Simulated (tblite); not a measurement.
## Geometry relaxation, with input and output: C$_{2}$H$_{8}$N$_{2}$SSi$_{3}$ (part 3 of 4)

The same run, continued: C$_{2}$H$_{8}$N$_{2}$SSi$_{3}$; GFN2-xTB geometry optimisation, gas phase (tblite 0.8.0). It belongs to a series of runs on one base structure; here: ring closed by a new Si-C bond.

Geometry of the input (Å):
```
N  3.3601  1.8304  -0.2258
C  2.7104  0.9855  -0.7002
Si 1.6611  -0.4051  -1.3586
Si 0.3645  -1.0975  0.3369
C  -1.4058  -1.5172  -0.1810
S  -2.2159  -0.7965  1.3202
Si -0.6157  0.6412  1.2787
N  -1.2292  1.8764  0.3145
H  2.4850  -1.5349  -1.8706
H  0.8112  0.0511  -2.5034
H  0.9830  -2.1110  1.2642
H  -1.5871  -2.5931  -0.2954
H  -1.7302  -1.0283  -1.1074
H  -0.3120  1.1165  2.6431
H  -2.2572  1.8143  0.3288
H  -1.0298  2.7772  0.7445
```

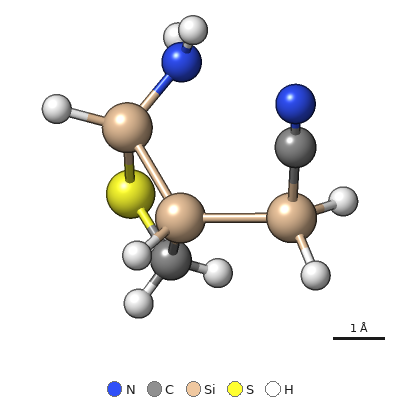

Fig. 1: The geometry at step 77 of the log (ball-and-stick view, seen at a tilt).

Trajectory as extended XYZ, continued:
```
16
Properties=species:S:1:pos:R:3:forces:R:3 step=61 energy=-614.57286
N     3.4047    1.8212   -0.5568    0.0040  -0.0020   0.0080
C     2.7552    0.9629   -0.9518   -0.0220  -0.0230  -0.0130
Si    1.6397   -0.4220   -1.5246    0.0160   0.0340   0.0030
Si    0.3467   -0.9062    0.3378   -0.0230  -0.0710   0.0180
C    -1.3460   -1.7413   -0.0892   -0.0140  -0.0150  -0.0110
S    -2.5705   -0.7433    0.8619    0.0330  -0.0070  -0.0140
Si   -0.9899    0.6098    1.4903    0.0010  -0.0020  -0.0070
N    -1.1720    2.0785    0.6095    0.0210  -0.0030   0.0180
H     2.5665   -1.4663   -1.9744    0.0090   0.0120  -0.0110
H     0.9749    0.1482   -2.6986   -0.0220  -0.0060  -0.0310
H     1.0580   -1.8654    1.2118    0.0050   0.0240   0.0060
H    -1.4376   -2.7791    0.2256   -0.0090   0.0360   0.0350
H    -1.6416   -1.6946   -1.1361    0.0280   0.0200  -0.0070
H    -1.0487    0.7136    2.9515   -0.0270   0.0090   0.0070
H    -2.0851    2.5036    0.5495    0.0160  -0.0070  -0.0130
H    -0.4618    2.7894    0.6821   -0.0160   0.0010   0.0120
16
Properties=species:S:1:pos:R:3:forces:R:3 step=63 energy=-614.57402
N     3.4058    1.8207   -0.5662   -0.0150  -0.0170  -0.0110
C     2.7526    0.9659   -0.9634    0.0180   0.0100   0.0280
Si    1.6384   -0.4224   -1.5254   -0.0170   0.0210   0.0110
Si    0.3469   -0.9061    0.3411   -0.0100  -0.0230  -0.0250
C    -1.3411   -1.7460   -0.0879   -0.0500  -0.0180  -0.0180
S    -2.5773   -0.7328    0.8332    0.0300  -0.0280  -0.0260
Si   -0.9981    0.6069    1.4854    0.0100   0.0250   0.0200
N    -1.1646    2.0856    0.6204   -0.0010   0.0370  -0.0080
H     2.5664   -1.4624   -1.9816    0.0090   0.0030  -0.0080
H     0.9641    0.1459   -2.6942   -0.0290  -0.0050  -0.0440
H     1.0614   -1.8539    1.2195    0.0260  -0.0130   0.0320
H    -1.4349   -2.7769    0.2462   -0.0100   0.0130   0.0400
H    -1.6299   -1.7208   -1.1373    0.0370   0.0230  -0.0160
H    -1.0794    0.6949    2.9466   -0.0150   0.0140   0.0140
H    -2.0732    2.5225    0.5659    0.0430  -0.0220  -0.0120
H    -0.4447    2.7878    0.6864   -0.0270  -0.0200   0.0230
16
Properties=species:S:1:pos:R:3:forces:R:3 step=66 energy=-614.57598
N     3.4112    1.8193   -0.5882   -0.0170  -0.0020  -0.0120
C     2.7451    0.9724   -0.9806    0.0330   0.0170   0.0480
Si    1.6267   -0.4166   -1.5276   -0.0340  -0.0190  -0.0270
Si    0.3462   -0.9103    0.3471    0.0100   0.0340  -0.0200
C    -1.3348   -1.7599   -0.0890    0.0080  -0.0060   0.0060
S    -2.5869   -0.7209    0.7733   -0.0100   0.0240  -0.0050
Si   -1.0150    0.6037    1.4750    0.0150   0.0020   0.0110
N    -1.1495    2.0997    0.6349   -0.0330   0.0050  -0.0140
H     2.5595   -1.4548   -1.9856   -0.0180   0.0220  -0.0010
H     0.9436    0.1445   -2.6979   -0.0110  -0.0210  -0.0030
H     1.0740   -1.8344    1.2417    0.0060  -0.0140   0.0040
H    -1.4328   -2.7743    0.2889   -0.0170  -0.0320  -0.0090
H    -1.6002   -1.7711   -1.1446    0.0260  -0.0120  -0.0070
H    -1.1372    0.6685    2.9346   -0.0060   0.0180   0.0220
H    -2.0458    2.5628    0.6012    0.0340  -0.0240  -0.0210
H    -0.4114    2.7804    0.7054    0.0130   0.0100   0.0290
16
Properties=species:S:1:pos:R:3:forces:R:3 step=68 energy=-614.57660
N     3.4121    1.8190   -0.5924    0.0000   0.0170   0.0050
C     2.7432    0.9723   -0.9795   -0.0150  -0.0260   0.0080
Si    1.6212   -0.4152   -1.5304    0.0060   0.0110   0.0000
Si    0.3472   -0.9109    0.3474    0.0030   0.0030   0.0180
C    -1.3341   -1.7620   -0.0892    0.0340  -0.0090   0.0160
S    -2.5886   -0.7185    0.7637    0.0040   0.0360  -0.0080
Si   -1.0161    0.6032    1.4736   -0.0050  -0.0020   0.0030
N    -1.1463    2.1007    0.6341    0.0210  -0.0190   0.0040
H     2.5576   -1.4512   -1.9849   -0.0160   0.0120  -0.0090
H     0.9384    0.1435   -2.7017   -0.0100  -0.0160  -0.0010
H     1.0777   -1.8326    1.2473   -0.0170   0.0140  -0.0300
H    -1.4346   -2.7737    0.2958   -0.0120  -0.0260  -0.0240
H    -1.5915   -1.7791   -1.1468    0.0090  -0.0160   0.0060
H    -1.1474    0.6668    2.9330   -0.0020   0.0170   0.0150
H    -2.0395    2.5674    0.6052   -0.0180  -0.0060  -0.0270
H    -0.4069    2.7793    0.7135    0.0170   0.0100   0.0230
16
Properties=species:S:1:pos:R:3:forces:R:3 step=70 energy=-614.57731
N     3.4108    1.8192   -0.5925    0.0070   0.0160   0.0170
C     2.7424    0.9703   -0.9756   -0.0430  -0.0320  -0.0260
Si    1.6174   -0.4138   -1.5332    0.0230   0.0310   0.0360
Si    0.3489   -0.9106    0.3472   -0.0090  -0.0170   0.0360
C    -1.3321   -1.7632   -0.0878    0.0060  -0.0100   0.0090
S    -2.5879   -0.7135    0.7600    0.0270   0.0000  -0.0290
Si   -1.0136    0.6025    1.4746   -0.0180   0.0160   0.0100
N    -1.1426    2.0989    0.6311    0.0550  -0.0170   0.0240
H     2.5558   -1.4468   -1.9850   -0.0020  -0.0120  -0.0210
H     0.9322    0.1401   -2.7043   -0.0100  -0.0020  -0.0070
H     1.0788   -1.8317    1.2480   -0.0120   0.0140  -0.0300
H    -1.4389   -2.7757    0.2960    0.0020   0.0070  -0.0200
H    -1.5842   -1.7810   -1.1473   -0.0040  -0.0090   0.0210
H    -1.1517    0.6699    2.9343    0.0040   0.0130  -0.0040
H    -2.0363    2.5639    0.6013   -0.0390   0.0000  -0.0310
H    -0.4067    2.7805    0.7220    0.0110   0.0000   0.0160
16
Properties=species:S:1:pos:R:3:forces:R:3 step=73 energy=-614.57838
N     3.4074    1.8185   -0.5950   -0.0120  -0.0110   0.0040
C     2.7381    0.9702   -0.9786    0.0060   0.0480  -0.0010
Si    1.6133   -0.4110   -1.5332   -0.0240  -0.0250  -0.0030
Si    0.3509   -0.9111    0.3520   -0.0140   0.0100   0.0060
C    -1.3259   -1.7689   -0.0850   -0.0220   0.0080  -0.0140
S    -2.5858   -0.7012    0.7344   -0.0050  -0.0240  -0.0170
Si   -1.0150    0.6022    1.4752   -0.0050   0.0030   0.0090
N    -1.1322    2.1020    0.6390    0.0160  -0.0010  -0.0010
H     2.5534   -1.4393   -1.9944   -0.0080  -0.0130  -0.0100
H     0.9161    0.1328   -2.7036    0.0060   0.0040   0.0170
H     1.0807   -1.8258    1.2519    0.0270  -0.0320   0.0120
H    -1.4458   -2.7777    0.3048    0.0230   0.0190   0.0040
H    -1.5678   -1.7961   -1.1463   -0.0050  -0.0070   0.0000
H    -1.1711    0.6677    2.9329    0.0080   0.0050   0.0040
H    -2.0274    2.5645    0.5985   -0.0020   0.0020  -0.0310
H    -0.3965    2.7823    0.7361    0.0090   0.0160   0.0200
16
Properties=species:S:1:pos:R:3:forces:R:3 step=75 energy=-614.57901
N     3.4050    1.8193   -0.6011   -0.0140  -0.0060   0.0030
C     2.7324    0.9728   -0.9830    0.0040   0.0340  -0.0030
Si    1.6081   -0.4120   -1.5313   -0.0110  -0.0270  -0.0190
Si    0.3520   -0.9120    0.3590    0.0050   0.0000   0.0000
C    -1.3216   -1.7727   -0.0851    0.0080   0.0050  -0.0150
S    -2.5866   -0.6920    0.7033   -0.0280   0.0090   0.0140
Si   -1.0202    0.6024    1.4732   -0.0080  -0.0180  -0.0060
N    -1.1235    2.1084    0.6479   -0.0150   0.0030  -0.0160
H     2.5504   -1.4341   -2.0063   -0.0220  -0.0020   0.0080
H     0.9010    0.1279   -2.6984    0.0080   0.0080   0.0260
H     1.0850   -1.8234    1.2609    0.0180  -0.0250   0.0030
H    -1.4464   -2.7748    0.3187    0.0210   0.0010   0.0130
H    -1.5519   -1.8169   -1.1479   -0.0050  -0.0060  -0.0170
H    -1.1901    0.6598    2.9292    0.0040   0.0010   0.0150
H    -2.0180    2.5731    0.6010    0.0420   0.0020  -0.0290
H    -0.3831    2.7830    0.7485   -0.0080   0.0210   0.0230
16
Properties=species:S:1:pos:R:3:forces:R:3 step=77 energy=-614.57982
N     3.3996    1.8204   -0.6032   -0.0010   0.0200   0.0140
C     2.7242    0.9758   -0.9834   -0.0380  -0.0330  -0.0350
Si    1.6013   -0.4146   -1.5298    0.0290   0.0170   0.0120
Si    0.3547   -0.9142    0.3671    0.0310  -0.0230   0.0040
C    -1.3171   -1.7732   -0.0866    0.0340  -0.0060   0.0030
S    -2.5865   -0.6816    0.6760   -0.0310   0.0320   0.0320
Si   -1.0224    0.6021    1.4722   -0.0150  -0.0140  -0.0110
N    -1.1122    2.1114    0.6511   -0.0210   0.0090  -0.0100
H     2.5452   -1.4280   -2.0192   -0.0170  -0.0100   0.0170
H     0.8832    0.1212   -2.6904   -0.0030   0.0240   0.0100
H     1.0909   -1.8267    1.2689   -0.0050  -0.0040  -0.0190
H    -1.4466   -2.7693    0.3291    0.0130  -0.0200   0.0200
H    -1.5356   -1.8324   -1.1505   -0.0120   0.0010  -0.0360
H    -1.2030    0.6571    2.9274   -0.0020  -0.0050   0.0070
H    -2.0079    2.5734    0.5918    0.0590   0.0040  -0.0300
H    -0.3752    2.7875    0.7682   -0.0220   0.0100   0.0200
16
Properties=species:S:1:pos:R:3:forces:R:3 step=80 energy=-614.58185
N     3.3844    1.8197   -0.5874   -0.0110   0.0230   0.0000
C     2.7089    0.9811   -0.9808   -0.0130  -0.0500  -0.0210
Si    1.5948   -0.4163   -1.5268    0.0150   0.0420   0.0280
Si    0.3611   -0.9207    0.3770    0.0180  -0.0120  -0.0080
C    -1.3132   -1.7681   -0.0892   -0.0030  -0.0080   0.0150
S    -2.5838   -0.6717    0.6725    0.0240  -0.0100   0.0100
Si   -1.0159    0.6007    1.4783    0.0060   0.0320  -0.0050
N    -1.0934    2.1044    0.6417    0.0150   0.0200   0.0310
H     2.5339   -1.4256   -2.0294    0.0130  -0.0230   0.0170
H     0.8654    0.1156   -2.6803   -0.0180   0.0380  -0.0120
H     1.1007   -1.8452    1.2635   -0.0150  -0.0010  -0.0100
H    -1.4460   -2.7647    0.3251   -0.0060  -0.0090   0.0130
H    -1.5271   -1.8256   -1.1551   -0.0090   0.0090   0.0060
H    -1.1956    0.6754    2.9349   -0.0100  -0.0230  -0.0340
H    -1.9945    2.5458    0.5377    0.0050   0.0040  -0.0360
H    -0.3872    2.8041    0.8069   -0.0100  -0.0320   0.0080
16
Properties=species:S:1:pos:R:3:forces:R:3 step=82 energy=-614.58251
N     3.3799    1.8173   -0.5773   -0.0200   0.0140  -0.0160
C     2.7069    0.9817   -0.9816    0.0320  -0.0020   0.0200
Si    1.5953   -0.4139   -1.5276   -0.0180  -0.0060  -0.0190
Si    0.3621   -0.9218    0.3761   -0.0070   0.0040  -0.0150
C    -1.3153   -1.7662   -0.0875   -0.0100  -0.0040   0.0020
S    -2.5813   -0.6750    0.6905    0.0250  -0.0180   0.0040
Si   -1.0106    0.6012    1.4841    0.0150   0.0100  -0.0090
N    -1.0905    2.0998    0.6394   -0.0010   0.0020   0.0140
H     2.5338   -1.4280   -2.0253    0.0000  -0.0030   0.0200
H     0.8705    0.1190   -2.6853   -0.0080   0.0240   0.0080
H     1.1026   -1.8516    1.2540   -0.0050  -0.0130   0.0070
H    -1.4473   -2.7674    0.3174   -0.0030   0.0140   0.0020
H    -1.5352   -1.8108   -1.1537   -0.0030   0.0000   0.0310
H    -1.1882    0.6866    2.9399   -0.0080  -0.0270  -0.0290
H    -1.9934    2.5299    0.5117   -0.0190   0.0070  -0.0330
H    -0.3971    2.8082    0.8139    0.0300  -0.0010   0.0140
16
Properties=species:S:1:pos:R:3:forces:R:3 step=84 energy=-614.58339
N     3.3724    1.8177   -0.5761   -0.0150   0.0120  -0.0210
C     2.7022    0.9821   -0.9852    0.0360   0.0220   0.0340
Si    1.5895   -0.4114   -1.5303   -0.0140  -0.0380  -0.0520
Si    0.3649   -0.9239    0.3790   -0.0190   0.0000  -0.0060
C    -1.3134   -1.7681   -0.0848    0.0030  -0.0110  -0.0070
S    -2.5793   -0.6702    0.6818    0.0220  -0.0070   0.0070
Si   -1.0093    0.6022    1.4852    0.0070  -0.0370  -0.0260
N    -1.0800    2.1021    0.6450   -0.0180  -0.0020  -0.0130
H     2.5315   -1.4262   -2.0267   -0.0320   0.0240   0.0240
H     0.8604    0.1229   -2.6873    0.0130   0.0050   0.0370
H     1.1082   -1.8552    1.2542   -0.0110  -0.0030  -0.0010
H    -1.4490   -2.7671    0.3262    0.0000   0.0330  -0.0150
H    -1.5288   -1.8168   -1.1524   -0.0030  -0.0110   0.0510
H    -1.2036    0.6843    2.9376    0.0000  -0.0230  -0.0020
H    -1.9817    2.5255    0.4878    0.0090   0.0110  -0.0200
H    -0.3917    2.8111    0.8345    0.0220   0.0250   0.0100
16
Properties=species:S:1:pos:R:3:forces:R:3 step=87 energy=-614.58480
N     3.3586    1.8289   -0.5825    0.0000   0.0020  -0.0170
C     2.7001    0.9819   -0.9872   -0.0170   0.0050   0.0110
Si    1.5830   -0.4118   -1.5309    0.0100   0.0120   0.0190
Si    0.3700   -0.9289    0.3836   -0.0060   0.0010   0.0040
C    -1.3062   -1.7719   -0.0849   -0.0140  -0.0050   0.0170
S    -2.5759   -0.6614    0.6564    0.0090  -0.0030  -0.0100
Si   -1.0092    0.6018    1.4757   -0.0030  -0.0050  -0.0090
N    -1.0661    2.1114    0.6509    0.0070   0.0060  -0.0050
H     2.5202   -1.4268   -2.0283   -0.0120   0.0040  -0.0100
H     0.8348    0.1301   -2.6702    0.0220   0.0040   0.0070
H     1.1112   -1.8617    1.2609   -0.0200   0.0130  -0.0140
H    -1.4470   -2.7620    0.3433   -0.0050  -0.0030  -0.0160
H    -1.5162   -1.8378   -1.1517    0.0020  -0.0150   0.0250
H    -1.2222    0.6660    2.9264    0.0090  -0.0080   0.0020
H    -1.9635    2.5340    0.4637    0.0630  -0.0020   0.0070
H    -0.3791    2.8170    0.8634   -0.0460  -0.0050  -0.0110
16
Properties=species:S:1:pos:R:3:forces:R:3 step=89 energy=-614.58526
N     3.3564    1.8334   -0.5895    0.0000  -0.0020  -0.0150
C     2.6982    0.9835   -0.9888   -0.0100   0.0120   0.0100
Si    1.5808   -0.4112   -1.5280    0.0000   0.0190   0.0350
Si    0.3703   -0.9295    0.3863   -0.0060   0.0080  -0.0080
C    -1.3026   -1.7761   -0.0850   -0.0270  -0.0010   0.0130
S    -2.5759   -0.6580    0.6389   -0.0010  -0.0090  -0.0100
Si   -1.0134    0.6008    1.4702    0.0030   0.0270   0.0170
N    -1.0608    2.1153    0.6525    0.0100   0.0010   0.0040
H     2.5126   -1.4267   -2.0295    0.0100  -0.0130  -0.0190
H     0.8278    0.1314   -2.6620    0.0110   0.0130  -0.0150
H     1.1104   -1.8599    1.2645   -0.0080   0.0000  -0.0010
H    -1.4459   -2.7622    0.3503   -0.0080  -0.0130   0.0010
H    -1.5090   -1.8529   -1.1515    0.0090  -0.0070   0.0120
H    -1.2294    0.6575    2.9222    0.0070  -0.0050  -0.0210
H    -1.9546    2.5455    0.4671    0.0410  -0.0120   0.0020
H    -0.3726    2.8180    0.8708   -0.0310  -0.0170  -0.0050
16
Properties=species:S:1:pos:R:3:forces:R:3 step=92 energy=-614.58609
N     3.3471    1.8393   -0.6017    0.0030   0.0090  -0.0070
C     2.6834    0.9900   -0.9925    0.0160   0.0240   0.0100
Si    1.5662   -0.4051   -1.5254    0.0020  -0.0110  -0.0090
Si    0.3709   -0.9324    0.3950   -0.0110  -0.0020  -0.0050
C    -1.2974   -1.7864   -0.0793    0.0060  -0.0060  -0.0080
S    -2.5741   -0.6472    0.5993   -0.0240   0.0060   0.0100
Si   -1.0202    0.5999    1.4661    0.0020  -0.0020   0.0070
N    -1.0355    2.1206    0.6604   -0.0050   0.0100  -0.0120
H     2.4956   -1.4213   -2.0348    0.0010   0.0030  -0.0080
H     0.8127    0.1384   -2.6599    0.0080   0.0060   0.0030
H     1.1178   -1.8603    1.2691   -0.0030  -0.0040   0.0050
H    -1.4478   -2.7645    0.3718   -0.0170   0.0000   0.0220
H    -1.4877   -1.8862   -1.1464    0.0010  -0.0040  -0.0080
H    -1.2621    0.6464    2.9136    0.0040   0.0000  -0.0070
H    -1.9182    2.5562    0.4408    0.0070  -0.0230   0.0010
H    -0.3583    2.8216    0.9125    0.0090  -0.0060   0.0030
16
Properties=species:S:1:pos:R:3:forces:R:3 step=94 energy=-614.58626
N     3.3437    1.8420   -0.6026    0.0080   0.0160  -0.0010
C     2.6799    0.9921   -0.9917   -0.0010   0.0000  -0.0050
Si    1.5632   -0.4044   -1.5259    0.0130   0.0050  -0.0060
Si    0.3711   -0.9337    0.3964    0.0010  -0.0080   0.0030
C    -1.2970   -1.7873   -0.0778    0.0050  -0.0120   0.0040
S    -2.5738   -0.6438    0.5936   -0.0150   0.0110   0.0050
Si   -1.0194    0.5999    1.4669   -0.0060  -0.0160  -0.0100
N    -1.0274    2.1210    0.6623    0.0050  -0.0120  -0.0110
H     2.4926   -1.4190   -2.0389   -0.0010   0.0060  -0.0040
H     0.8086    0.1398   -2.6598    0.0100   0.0050   0.0100
H     1.1204   -1.8623    1.2690   -0.0090   0.0030  -0.0010
H    -1.4498   -2.7628    0.3787   -0.0150   0.0040   0.0150
H    -1.4840   -1.8923   -1.1448   -0.0060  -0.0050  -0.0090
H    -1.2712    0.6437    2.9120    0.0070   0.0050   0.0070
H    -1.9073    2.5523    0.4261   -0.0120  -0.0090  -0.0010
H    -0.3569    2.8238    0.9251    0.0160   0.0070   0.0050
```

Cost: the GFN2-xTB geometry optimisation behind this (16 atoms in its input) took 4.1 s (wall time) on one thread of Intel Xeon at 2.5 GHz, with a peak memory of 0.18 GiB. The host was shared with other jobs.
